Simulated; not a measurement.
**Molecular dynamics, with input and output: Si₂H₈ (part 1 of 4)**

- system: Si₂H₈
- method: RHF/def2-SVP

It belongs to a series of runs on one base structure; here: dynamics from the highest image of the converged band.

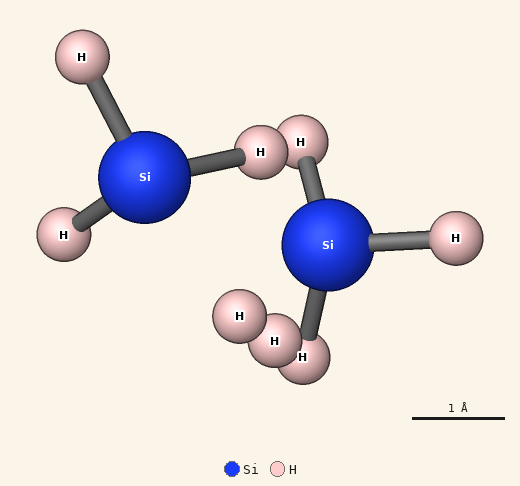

The starting structure (ball-and-stick view, seen at a tilt). Bond lengths as drawn: H–Si 1.48 to 1.60 Å.

The input
```yaml
crystal:
  periodic: [false, false, false]
  atoms:
    - { symbol: Si, position_ang: [-0.246682, 0.210631, -0.338421] }
    - { symbol: H, position_ang: [-0.184395, -0.013276, 1.544729] }
    - { symbol: H, position_ang: [0.791514, -0.844466, -0.344038] }
    - { symbol: H, position_ang: [0.328349, 1.569703, -0.301253] }
    - { symbol: H, position_ang: [-1.017335, 0.012665, -1.587527] }
    - { symbol: Si, position_ang: [-2.580266, -0.114727, 1.645936] }
    - { symbol: H, position_ang: [-2.272317, -1.533599, 1.269791] }
    - { symbol: H, position_ang: [-4.06237, -0.015693, 1.401637] }
    - { symbol: H, position_ang: [-1.823277, 0.603774, 0.439468] }
    - { symbol: H, position_ang: [-0.830123, 0.124989, 2.157076] }
basis:
  gaussian: { orbitals: def2-SVP }
hamiltonian:
  xc: hf
md:
  timestep: 0.5
  n_steps: 200
  ensemble: nve
  temperature: 100.0
  initial_velocities: maxwell_boltzmann
  seed: 2512
```

Run on 1 thread of Intel Xeon (Sapphire Rapids), 192 GiB of memory available, shared host.

Run as:
```bash
dft run input.yaml --threads 1 --pin off --max-ram 2048MiB --backend cpu --events-out ev --progress --plain --runs-dir out
```

The program's output
```
Engine: dft, x86_64-unknown-linux-gnu
Functional definition: HF
  exchange = exact_x
  correlation = 0
790 factors; integrals over basis functions are off by at most 6.0e-4 eV
mean field evaluation 1: about -15839.5988 eV, gradient 1.4e1 eV
mean field evaluation 2: about -15839.5992 eV, gradient 1.4e1 eV
mean field evaluation 4: about -15840.6968 eV, gradient 9.8e-1 eV
mean field evaluation 8: about -15840.7062 eV, gradient 6.1e-2 eV
mean field -15840.70629541 eV, -582.1352191399 hartree, gradient 2.5e-5 eV, S^2 0.000000; 0 other end points of the search recorded, 0 dependent functions left out
the calculation of the forces begins
reference -15840.70629541 eV, -582.1352191399 hartree; 18, 18 occupied and 58, 58 virtual orbitals, 790 factors
md step     0: t =     0.00 fs  T =   100.0 K  F+E_penalty+E_count = -15840.70629541 eV  E_kin = 0.103408 eV  conserved = -15840.60288741 eV  (27 SCF iters)
these checks for a lower state are left out or cut short: starts, cluster_reference, orbital_swaps, neighbouring_geometries, increment
790 factors; integrals over basis functions are off by at most 6.0e-4 eV
mean field evaluation 16: about -15840.7037 eV, gradient 8.8e-6 eV
mean field -15840.70370869 eV, -582.1351240796 hartree, gradient 9.1e-6 eV, S^2 0.000000; 0 other end points of the search recorded, 0 dependent functions left out
the calculation of the forces begins
reference -15840.70370869 eV, -582.1351240796 hartree; 18, 18 occupied and 58, 58 virtual orbitals, 790 factors
md step     1: t =     0.50 fs  T =    97.5 K  F+E_penalty+E_count = -15840.70370869 eV  E_kin = 0.100843 eV  conserved = -15840.60286558 eV  (22 SCF iters)
[... from here on the SCF iterations and repeated set-up lines of each step are left out, up to the last step ...]
md step     2: t =     1.00 fs  T =    90.6 K  F+E_penalty+E_count = -15840.69644217 eV  E_kin = 0.093654 eV  conserved = -15840.60278806 eV  (21 SCF iters)
md step     3: t =     1.50 fs  T =    80.3 K  F+E_penalty+E_count = -15840.68575122 eV  E_kin = 0.083084 eV  conserved = -15840.60266682 eV  (21 SCF iters)
md step     4: t =     2.00 fs  T =    68.7 K  F+E_penalty+E_count = -15840.67357423 eV  E_kin = 0.071051 eV  conserved = -15840.60252336 eV  (21 SCF iters)
md step     5: t =     2.50 fs  T =    57.8 K  F+E_penalty+E_count = -15840.66219075 eV  E_kin = 0.059805 eV  conserved = -15840.60238555 eV  (20 SCF iters)
md step     6: t =     3.00 fs  T =    49.8 K  F+E_penalty+E_count = -15840.65378926 eV  E_kin = 0.051510 eV  conserved = -15840.60227959 eV  (21 SCF iters)
md step     7: t =     3.50 fs  T =    46.2 K  F+E_penalty+E_count = -15840.65004589 eV  E_kin = 0.047820 eV  conserved = -15840.60222614 eV  (23 SCF iters)
md step     8: t =     4.00 fs  T =    47.9 K  F+E_penalty+E_count = -15840.65180882 eV  E_kin = 0.049576 eV  conserved = -15840.60223324 eV  (22 SCF iters)
md step     9: t =     4.50 fs  T =    54.8 K  F+E_penalty+E_count = -15840.65897429 eV  E_kin = 0.056679 eV  conserved = -15840.60229558 eV  (22 SCF iters)
md step    10: t =     5.00 fs  T =    65.9 K  F+E_penalty+E_count = -15840.67057199 eV  E_kin = 0.068175 eV  conserved = -15840.60239716 eV  (22 SCF iters)
md step    11: t =     5.50 fs  T =    79.8 K  F+E_penalty+E_count = -15840.68501900 eV  E_kin = 0.082503 eV  conserved = -15840.60251628 eV  (23 SCF iters)
md step    12: t =     6.00 fs  T =    94.6 K  F+E_penalty+E_count = -15840.70046581 eV  E_kin = 0.097834 eV  conserved = -15840.60263213 eV  (22 SCF iters)
md step    13: t =     6.50 fs  T =   108.7 K  F+E_penalty+E_count = -15840.71515318 eV  E_kin = 0.112429 eV  conserved = -15840.60272387 eV  (22 SCF iters)
md step    14: t =     7.00 fs  T =   120.9 K  F+E_penalty+E_count = -15840.72775530 eV  E_kin = 0.124984 eV  conserved = -15840.60277168 eV  (21 SCF iters)
md step    15: t =     7.50 fs  T =   130.5 K  F+E_penalty+E_count = -15840.73771056 eV  E_kin = 0.134956 eV  conserved = -15840.60275442 eV  (21 SCF iters)
md step    16: t =     8.00 fs  T =   138.2 K  F+E_penalty+E_count = -15840.74555294 eV  E_kin = 0.142900 eV  conserved = -15840.60265263 eV  (21 SCF iters)
md step    17: t =     8.50 fs  T =   145.7 K  F+E_penalty+E_count = -15840.75317491 eV  E_kin = 0.150711 eV  conserved = -15840.60246342 eV  (21 SCF iters)
md step    18: t =     9.00 fs  T =   156.3 K  F+E_penalty+E_count = -15840.76380728 eV  E_kin = 0.161586 eV  conserved = -15840.60222104 eV  (21 SCF iters)
md step    19: t =     9.50 fs  T =   173.5 K  F+E_penalty+E_count = -15840.78143879 eV  E_kin = 0.179439 eV  conserved = -15840.60199978 eV  (22 SCF iters)
md step    20: t =    10.00 fs  T =   200.9 K  F+E_penalty+E_count = -15840.80964059 eV  E_kin = 0.207753 eV  conserved = -15840.60188786 eV  (21 SCF iters)
md step    21: t =    10.50 fs  T =   240.1 K  F+E_penalty+E_count = -15840.85025174 eV  E_kin = 0.248322 eV  conserved = -15840.60192989 eV  (21 SCF iters)
md step    22: t =    11.00 fs  T =   290.7 K  F+E_penalty+E_count = -15840.90274081 eV  E_kin = 0.300645 eV  conserved = -15840.60209550 eV  (21 SCF iters)
md step    23: t =    11.50 fs  T =   350.4 K  F+E_penalty+E_count = -15840.96468952 eV  E_kin = 0.362384 eV  conserved = -15840.60230505 eV  (21 SCF iters)
md step    24: t =    12.00 fs  T =   416.3 K  F+E_penalty+E_count = -15841.03301510 eV  E_kin = 0.430525 eV  conserved = -15840.60248971 eV  (27 SCF iters)
md step    25: t =    12.50 fs  T =   485.9 K  F+E_penalty+E_count = -15841.10505914 eV  E_kin = 0.502430 eV  conserved = -15840.60262887 eV  (22 SCF iters)
md step    26: t =    13.00 fs  T =   557.2 K  F+E_penalty+E_count = -15841.17895062 eV  E_kin = 0.576200 eV  conserved = -15840.60275050 eV  (22 SCF iters)
md step    27: t =    13.50 fs  T =   628.9 K  F+E_penalty+E_count = -15841.25323617 eV  E_kin = 0.650336 eV  conserved = -15840.60290014 eV  (22 SCF iters)
md step    28: t =    14.00 fs  T =   699.2 K  F+E_penalty+E_count = -15841.32619130 eV  E_kin = 0.723080 eV  conserved = -15840.60311169 eV  (22 SCF iters)
md step    29: t =    14.50 fs  T =   765.8 K  F+E_penalty+E_count = -15841.39530160 eV  E_kin = 0.791923 eV  conserved = -15840.60337856 eV  (22 SCF iters)
md step    30: t =    15.00 fs  T =   825.6 K  F+E_penalty+E_count = -15841.45736901 eV  E_kin = 0.853739 eV  conserved = -15840.60363037 eV  (22 SCF iters)
md step    31: t =    15.50 fs  T =   876.0 K  F+E_penalty+E_count = -15841.50957765 eV  E_kin = 0.905843 eV  conserved = -15840.60373473 eV  (22 SCF iters)
md step    32: t =    16.00 fs  T =   916.7 K  F+E_penalty+E_count = -15841.55147097 eV  E_kin = 0.947925 eV  conserved = -15840.60354598 eV  (21 SCF iters)
md step    33: t =    16.50 fs  T =   951.5 K  F+E_penalty+E_count = -15841.58699970 eV  E_kin = 0.983971 eV  conserved = -15840.60302871 eV  (21 SCF iters)
md step    34: t =    17.00 fs  T =   988.7 K  F+E_penalty+E_count = -15841.62481545 eV  E_kin = 1.022437 eV  conserved = -15840.60237876 eV  (21 SCF iters)
md step    35: t =    17.50 fs  T =  1037.8 K  F+E_penalty+E_count = -15841.67516417 eV  E_kin = 1.073190 eV  conserved = -15840.60197396 eV  (22 SCF iters)
md step    36: t =    18.00 fs  T =  1104.5 K  F+E_penalty+E_count = -15841.74428620 eV  E_kin = 1.142192 eV  conserved = -15840.60209466 eV  (22 SCF iters)
md step    37: t =    18.50 fs  T =  1187.2 K  F+E_penalty+E_count = -15841.83038094 eV  E_kin = 1.227704 eV  conserved = -15840.60267677 eV  (22 SCF iters)
md step    38: t =    19.00 fs  T =  1277.6 K  F+E_penalty+E_count = -15841.92457852 eV  E_kin = 1.321185 eV  conserved = -15840.60339351 eV  (21 SCF iters)
md step    39: t =    19.50 fs  T =  1365.3 K  F+E_penalty+E_count = -15842.01577866 eV  E_kin = 1.411839 eV  conserved = -15840.60393998 eV  (21 SCF iters)
md step    40: t =    20.00 fs  T =  1442.0 K  F+E_penalty+E_count = -15842.09530147 eV  E_kin = 1.491102 eV  conserved = -15840.60419903 eV  (21 SCF iters)
md step    41: t =    20.50 fs  T =  1503.3 K  F+E_penalty+E_count = -15842.15879940 eV  E_kin = 1.554584 eV  conserved = -15840.60421566 eV  (21 SCF iters)
md step    42: t =    21.00 fs  T =  1548.8 K  F+E_penalty+E_count = -15842.20565212 eV  E_kin = 1.601549 eV  conserved = -15840.60410288 eV  (21 SCF iters)
md step    43: t =    21.50 fs  T =  1579.5 K  F+E_penalty+E_count = -15842.23725133 eV  E_kin = 1.633286 eV  conserved = -15840.60396503 eV  (20 SCF iters)
md step    44: t =    22.00 fs  T =  1597.1 K  F+E_penalty+E_count = -15842.25541087 eV  E_kin = 1.651560 eV  conserved = -15840.60385133 eV  (20 SCF iters)
md step    45: t =    22.50 fs  T =  1603.3 K  F+E_penalty+E_count = -15842.26166423 eV  E_kin = 1.657933 eV  conserved = -15840.60373169 eV  (21 SCF iters)
md step    46: t =    23.00 fs  T =  1599.8 K  F+E_penalty+E_count = -15842.25778718 eV  E_kin = 1.654277 eV  conserved = -15840.60351051 eV  (21 SCF iters)
md step    47: t =    23.50 fs  T =  1590.0 K  F+E_penalty+E_count = -15842.24725643 eV  E_kin = 1.644150 eV  conserved = -15840.60310650 eV  (21 SCF iters)
md step    48: t =    24.00 fs  T =  1580.0 K  F+E_penalty+E_count = -15842.23638449 eV  E_kin = 1.633809 eV  conserved = -15840.60257555 eV  (21 SCF iters)
md step    49: t =    24.50 fs  T =  1577.4 K  F+E_penalty+E_count = -15842.23331461 eV  E_kin = 1.631145 eV  conserved = -15840.60216972 eV  (22 SCF iters)
md step    50: t =    25.00 fs  T =  1588.0 K  F+E_penalty+E_count = -15842.24429157 eV  E_kin = 1.642162 eV  conserved = -15840.60212938 eV  (27 SCF iters)
md step    51: t =    25.50 fs  T =  1612.5 K  F+E_penalty+E_count = -15842.26992683 eV  E_kin = 1.667451 eV  conserved = -15840.60247606 eV  (22 SCF iters)
md step    52: t =    26.00 fs  T =  1645.9 K  F+E_penalty+E_count = -15842.30497696 eV  E_kin = 1.702021 eV  conserved = -15840.60295593 eV  (20 SCF iters)
md step    53: t =    26.50 fs  T =  1681.4 K  F+E_penalty+E_count = -15842.34204379 eV  E_kin = 1.738742 eV  conserved = -15840.60330140 eV  (21 SCF iters)
md step    54: t =    27.00 fs  T =  1713.8 K  F+E_penalty+E_count = -15842.37559319 eV  E_kin = 1.772160 eV  conserved = -15840.60343306 eV  (21 SCF iters)
md step    55: t =    27.50 fs  T =  1740.6 K  F+E_penalty+E_count = -15842.40332133 eV  E_kin = 1.799889 eV  conserved = -15840.60343218 eV  (21 SCF iters)
md step    56: t =    28.00 fs  T =  1761.6 K  F+E_penalty+E_count = -15842.42502775 eV  E_kin = 1.821607 eV  conserved = -15840.60342034 eV  (20 SCF iters)
md step    57: t =    28.50 fs  T =  1776.7 K  F+E_penalty+E_count = -15842.44076193 eV  E_kin = 1.837293 eV  conserved = -15840.60346870 eV  (21 SCF iters)
md step    58: t =    29.00 fs  T =  1785.3 K  F+E_penalty+E_count = -15842.44966723 eV  E_kin = 1.846095 eV  conserved = -15840.60357269 eV  (21 SCF iters)
md step    59: t =    29.50 fs  T =  1785.5 K  F+E_penalty+E_count = -15842.45003781 eV  E_kin = 1.846384 eV  conserved = -15840.60365410 eV  (21 SCF iters)
md step    60: t =    30.00 fs  T =  1776.4 K  F+E_penalty+E_count = -15842.44054664 eV  E_kin = 1.836958 eV  conserved = -15840.60358886 eV  (21 SCF iters)
md step    61: t =    30.50 fs  T =  1758.9 K  F+E_penalty+E_count = -15842.42216878 eV  E_kin = 1.818894 eV  conserved = -15840.60327510 eV  (21 SCF iters)
md step    62: t =    31.00 fs  T =  1737.7 K  F+E_penalty+E_count = -15842.39969227 eV  E_kin = 1.796950 eV  conserved = -15840.60274191 eV  (22 SCF iters)
md step    63: t =    31.50 fs  T =  1720.3 K  F+E_penalty+E_count = -15842.38113915 eV  E_kin = 1.778912 eV  conserved = -15840.60222711 eV  (21 SCF iters)
md step    64: t =    32.00 fs  T =  1713.6 K  F+E_penalty+E_count = -15842.37410908 eV  E_kin = 1.772044 eV  conserved = -15840.60206492 eV  (21 SCF iters)
md step    65: t =    32.50 fs  T =  1719.8 K  F+E_penalty+E_count = -15842.38084953 eV  E_kin = 1.778453 eV  conserved = -15840.60239684 eV  (22 SCF iters)
md step    66: t =    33.00 fs  T =  1734.1 K  F+E_penalty+E_count = -15842.39622146 eV  E_kin = 1.793205 eV  conserved = -15840.60301637 eV  (21 SCF iters)
md step    67: t =    33.50 fs  T =  1747.6 K  F+E_penalty+E_count = -15842.41073255 eV  E_kin = 1.807167 eV  conserved = -15840.60356520 eV  (21 SCF iters)
md step    68: t =    34.00 fs  T =  1752.4 K  F+E_penalty+E_count = -15842.41594054 eV  E_kin = 1.812145 eV  conserved = -15840.60379537 eV  (21 SCF iters)
md step    69: t =    34.50 fs  T =  1744.9 K  F+E_penalty+E_count = -15842.40808680 eV  E_kin = 1.804372 eV  conserved = -15840.60371492 eV  (21 SCF iters)
md step    70: t =    35.00 fs  T =  1725.9 K  F+E_penalty+E_count = -15842.38820896 eV  E_kin = 1.784746 eV  conserved = -15840.60346290 eV  (21 SCF iters)
md step    71: t =    35.50 fs  T =  1699.0 K  F+E_penalty+E_count = -15842.36007831 eV  E_kin = 1.756883 eV  conserved = -15840.60319571 eV  (22 SCF iters)
md step    72: t =    36.00 fs  T =  1667.9 K  F+E_penalty+E_count = -15842.32775560 eV  E_kin = 1.724746 eV  conserved = -15840.60300918 eV  (22 SCF iters)
md step    73: t =    36.50 fs  T =  1635.3 K  F+E_penalty+E_count = -15842.29400335 eV  E_kin = 1.691067 eV  conserved = -15840.60293641 eV  (22 SCF iters)
md step    74: t =    37.00 fs  T =  1602.4 K  F+E_penalty+E_count = -15842.25996373 eV  E_kin = 1.657061 eV  conserved = -15840.60290276 eV  (22 SCF iters)
md step    75: t =    37.50 fs  T =  1570.0 K  F+E_penalty+E_count = -15842.22627829 eV  E_kin = 1.623495 eV  conserved = -15840.60278368 eV  (21 SCF iters)
md step    76: t =    38.00 fs  T =  1540.0 K  F+E_penalty+E_count = -15842.19498053 eV  E_kin = 1.592490 eV  conserved = -15840.60249034 eV  (27 SCF iters)
md step    77: t =    38.50 fs  T =  1517.0 K  F+E_penalty+E_count = -15842.17074678 eV  E_kin = 1.568659 eV  conserved = -15840.60208783 eV  (22 SCF iters)
md step    78: t =    39.00 fs  T =  1506.6 K  F+E_penalty+E_count = -15842.15974406 eV  E_kin = 1.557923 eV  conserved = -15840.60182093 eV  (22 SCF iters)
md step    79: t =    39.50 fs  T =  1512.5 K  F+E_penalty+E_count = -15842.16594230 eV  E_kin = 1.564024 eV  conserved = -15840.60191794 eV  (22 SCF iters)
md step    80: t =    40.00 fs  T =  1533.2 K  F+E_penalty+E_count = -15842.18780372 eV  E_kin = 1.585454 eV  conserved = -15840.60234933 eV  (22 SCF iters)
md step    81: t =    40.50 fs  T =  1562.6 K  F+E_penalty+E_count = -15842.21873404 eV  E_kin = 1.615883 eV  conserved = -15840.60285069 eV  (23 SCF iters)
md step    82: t =    41.00 fs  T =  1593.5 K  F+E_penalty+E_count = -15842.25095017 eV  E_kin = 1.647766 eV  conserved = -15840.60318450 eV  (23 SCF iters)
md step    83: t =    41.50 fs  T =  1620.6 K  F+E_penalty+E_count = -15842.27912455 eV  E_kin = 1.675825 eV  conserved = -15840.60329929 eV  (23 SCF iters)
md step    84: t =    42.00 fs  T =  1642.1 K  F+E_penalty+E_count = -15842.30133283 eV  E_kin = 1.698049 eV  conserved = -15840.60328369 eV  (22 SCF iters)
md step    85: t =    42.50 fs  T =  1658.0 K  F+E_penalty+E_count = -15842.31779659 eV  E_kin = 1.714549 eV  conserved = -15840.60324746 eV  (21 SCF iters)
md step    86: t =    43.00 fs  T =  1669.0 K  F+E_penalty+E_count = -15842.32917435 eV  E_kin = 1.725925 eV  conserved = -15840.60324894 eV  (21 SCF iters)
md step    87: t =    43.50 fs  T =  1675.2 K  F+E_penalty+E_count = -15842.33560469 eV  E_kin = 1.732329 eV  conserved = -15840.60327565 eV  (21 SCF iters)
md step    88: t =    44.00 fs  T =  1676.5 K  F+E_penalty+E_count = -15842.33685035 eV  E_kin = 1.733591 eV  conserved = -15840.60325934 eV  (21 SCF iters)
md step    89: t =    44.50 fs  T =  1673.2 K  F+E_penalty+E_count = -15842.33335994 eV  E_kin = 1.730254 eV  conserved = -15840.60310611 eV  (22 SCF iters)
md step    90: t =    45.00 fs  T =  1668.1 K  F+E_penalty+E_count = -15842.32772114 eV  E_kin = 1.724967 eV  conserved = -15840.60275374 eV  (22 SCF iters)
md step    91: t =    45.50 fs  T =  1666.4 K  F+E_penalty+E_count = -15842.32549778 eV  E_kin = 1.723214 eV  conserved = -15840.60228331 eV  (22 SCF iters)
md step    92: t =    46.00 fs  T =  1674.9 K  F+E_penalty+E_count = -15842.33396720 eV  E_kin = 1.732029 eV  conserved = -15840.60193844 eV  (21 SCF iters)
md step    93: t =    46.50 fs  T =  1698.4 K  F+E_penalty+E_count = -15842.35832944 eV  E_kin = 1.756324 eV  conserved = -15840.60200504 eV  (22 SCF iters)
md step    94: t =    47.00 fs  T =  1735.8 K  F+E_penalty+E_count = -15842.39749171 eV  E_kin = 1.794958 eV  conserved = -15840.60253324 eV  (22 SCF iters)
md step    95: t =    47.50 fs  T =  1779.5 K  F+E_penalty+E_count = -15842.44337168 eV  E_kin = 1.840126 eV  conserved = -15840.60324525 eV  (22 SCF iters)
md step    96: t =    48.00 fs  T =  1819.2 K  F+E_penalty+E_count = -15842.48499030 eV  E_kin = 1.881223 eV  conserved = -15840.60376757 eV  (23 SCF iters)
md step    97: t =    48.50 fs  T =  1847.2 K  F+E_penalty+E_count = -15842.51405600 eV  E_kin = 1.910141 eV  conserved = -15840.60391461 eV  (23 SCF iters)
md step    98: t =    49.00 fs  T =  1860.8 K  F+E_penalty+E_count = -15842.52792562 eV  E_kin = 1.924185 eV  conserved = -15840.60374059 eV  (23 SCF iters)
md step    99: t =    49.50 fs  T =  1862.1 K  F+E_penalty+E_count = -15842.52894291 eV  E_kin = 1.925520 eV  conserved = -15840.60342304 eV  (22 SCF iters)
md step   100: t =    50.00 fs  T =  1855.4 K  F+E_penalty+E_count = -15842.52177930 eV  E_kin = 1.918644 eV  conserved = -15840.60313559 eV  (22 SCF iters)
md step   101: t =    50.50 fs  T =  1844.9 K  F+E_penalty+E_count = -15842.51073424 eV  E_kin = 1.907757 eV  conserved = -15840.60297765 eV  (24 SCF iters)
md step   102: t =    51.00 fs  T =  1832.7 K  F+E_penalty+E_count = -15842.49814355 eV  E_kin = 1.895188 eV  conserved = -15840.60295601 eV  (22 SCF iters)
md step   103: t =    51.50 fs  T =  1819.3 K  F+E_penalty+E_count = -15842.48429588 eV  E_kin = 1.881311 eV  conserved = -15840.60298530 eV  (22 SCF iters)
md step   104: t =    52.00 fs  T =  1804.4 K  F+E_penalty+E_count = -15842.46879575 eV  E_kin = 1.865869 eV  conserved = -15840.60292650 eV  (22 SCF iters)
md step   105: t =    52.50 fs  T =  1789.0 K  F+E_penalty+E_count = -15842.45267506 eV  E_kin = 1.849988 eV  conserved = -15840.60268713 eV  (22 SCF iters)
md step   106: t =    53.00 fs  T =  1776.8 K  F+E_penalty+E_count = -15842.43968631 eV  E_kin = 1.837345 eV  conserved = -15840.60234152 eV  (22 SCF iters)
```

Cost: the run behind this (10 atoms in its input) took 2.4 min of wall time on one thread of Intel Xeon Platinum 8488C (Sapphire Rapids). The machine was shared with other jobs. The program was a development build.
